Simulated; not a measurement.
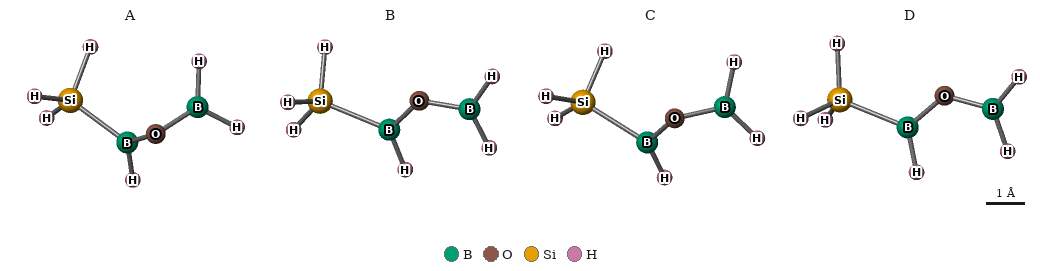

4 geometries from one relaxation of B2SiH6O (coarse preliminary run), in shuffled order. The picture is a ball-and-stick view, seen at a tilt.

The start comes from a force field.

The calculation used an electronic-structure code, RKS PBE-D4/def2-SVP. (force threshold 0.03 eV/Å; at most 200 steps)

> Put them in the order of the run, from the start to the converged end.

A, C, B, D. They are steps 0, 4, 8, 20, at +117.2 kJ/mol, +33.1 kJ/mol, +1.94 kJ/mol relative to the last. The energy falls by 117.2 kJ/mol in 20 geometry steps. Largest force component: 2.5 eV/Å at the start, 0.013 eV/Å at the end. The forces were under the threshold at step 12 (counted from 0), but the run went on from there. The atom that moves furthest after the best rigid fit is the O atom (1.28 Å). Largest moves by element: O 1.28 Å, H 1.25 Å, B 0.41 Å, Si 0.31 Å. Some distances before and after: B–Si 1.936 → 2.036 Å, B–O 1.459 → 1.379 Å, H–Si 1.435 → 1.511 Å, H–Si 1.463 → 1.509 Å. Among the angles between lasting bonds that change: B–O–B 103.4° → 126.2°, H–B–H 114.8° → 123.2°, B–Si–H 107.5° → 114.1°. Among other motions, groups turn about B–O by about 95°, B–O by about 80°, B–Si by about 50°.

Cost: the run behind this (10 atoms in its input) took 30 s on 2 threads of Arm Neoverse V1. Launch command: `dft run in.yaml --threads 2 --pin off --events-out ev --progress --plain --max-ram 4352MiB`. The host was shared, so the time is rough. The program was a development build.
